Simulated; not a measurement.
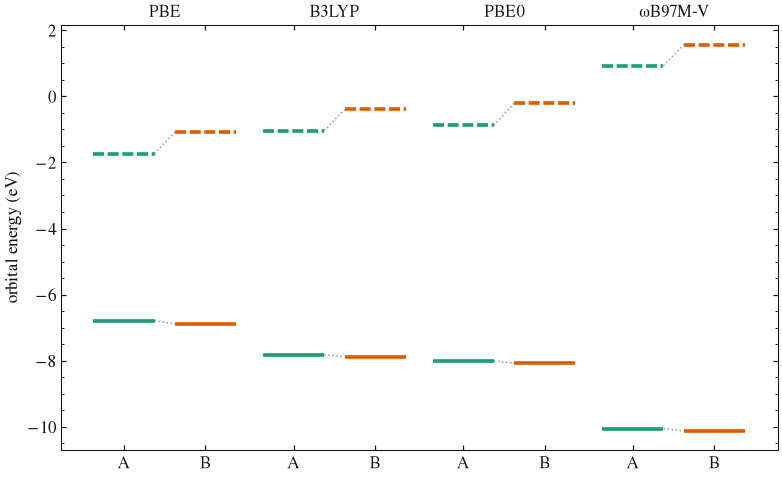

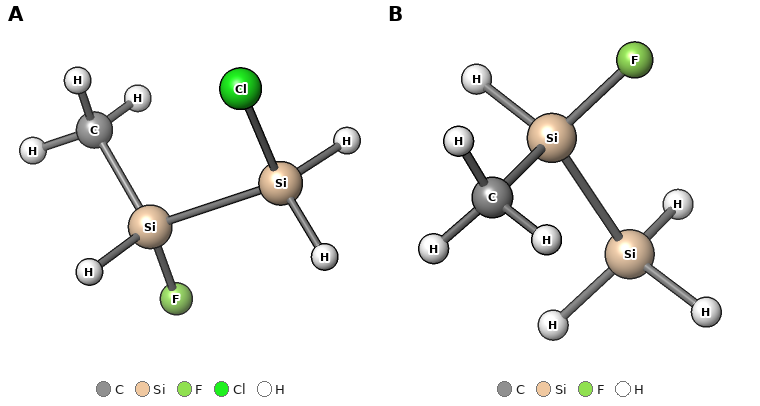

One change: A, CH₆ClFSi₂ (SMILES C[Si@@H](F)[SiH2]Cl), becomes B, CH₇FSi₂ (SMILES C[Si@@H](F)[SiH3]). Cl on Si is replaced by H. HOMO (solid) and LUMO (dashed) computed in def2-TZVPP at PBE0-D4/def2-TZVP geometries, both minima by their frequencies, gas phase. Empty levels above zero depend strongly on the basis.

**What does the change do to HOMO and LUMO?**

PBE: the HOMO falls by 0.09 eV, the LUMO rises by 0.65 eV, and the separation goes from 5.06 to 5.80 eV. B3LYP: the HOMO falls by 0.07 eV, the LUMO rises by 0.65 eV, and the separation goes from 6.78 to 7.49 eV. PBE0: the HOMO falls by 0.06 eV, the LUMO rises by 0.66 eV, and the separation goes from 7.14 to 7.86 eV. ωB97M-V: the HOMO falls by 0.07 eV, the LUMO rises by 0.64 eV, and the separation goes from 10.98 to 11.69 eV.

**Do the functionals agree on the effect?**

They agree on the direction for both levels; the HOMO shift lies between −0.09 and −0.06 eV and the LUMO shift between 0.64 and 0.66 eV, while the separations themselves differ by up to 5.9 eV between functionals.

Known limits of this run: one conformer of each flexible molecule.
